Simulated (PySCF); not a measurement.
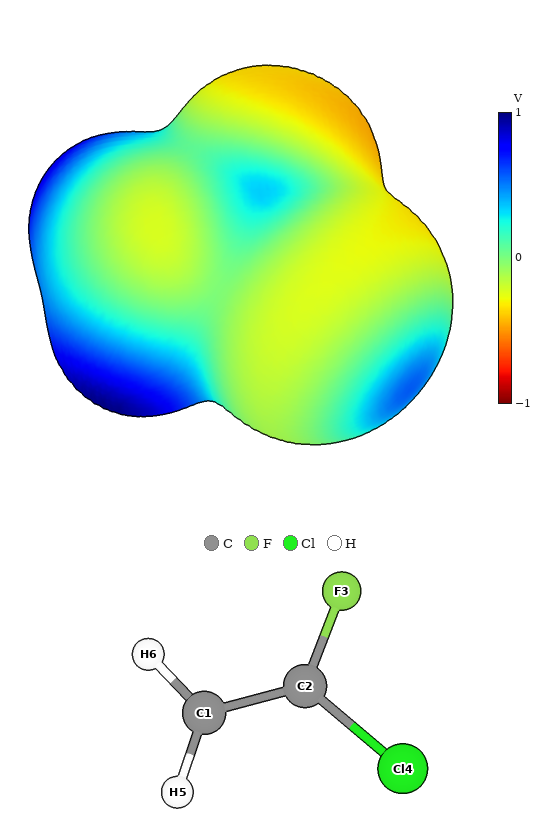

Figure. C₂H₂ClF (fluorochloroethylene). The molecular electrostatic potential painted on the density surface at 0.001 e/bohr³, seen at a tilt; the colour scale runs from red (negative) to blue (positive). The bare structure is drawn below in the same view.

Geometry: PBE0-D3(BJ)/def2-SVP.

Computed with PySCF, DFT single point, gas phase, functional wB97X.

Input

```
{"job": {"kind": "sp", "xc": "wB97X", "basis": "def2-TZVP", "d3": "d3bj", "grid": 2}, "charge": 0, "multiplicity": 1}
C     -0.766881    -0.021298    -0.039332
C      0.553457     0.099191     0.020307
F      1.167173     1.264819     0.082680
Cl     1.661384    -1.213496     0.026250
H     -1.231560    -1.003946    -0.089401
H     -1.382952     0.878592    -0.036897
```

Launched as:

```sh
OMP_NUM_THREADS=1 python redox_run.py task.json out
```

Q: Describe the electrostatic potential map.

A: The most negative region (about −0.5 V) lies over F3, the most positive (about +1.0 V) over H5 and H6. Cl4 shows a σ-hole: about +0.6 V at the tip opposite its bond, against about −0.2 V on its flanks.

Q: What dipole moment does the calculation give?

A: Its dipole moment is 1.24 D.

Run time: the PySCF run behind this (6 atoms in its input) needed 4.9 s (wall time) on one thread of Arm Neoverse V1, with a peak memory of 0.55 GiB. The host was shared with other jobs, which can slow a run.
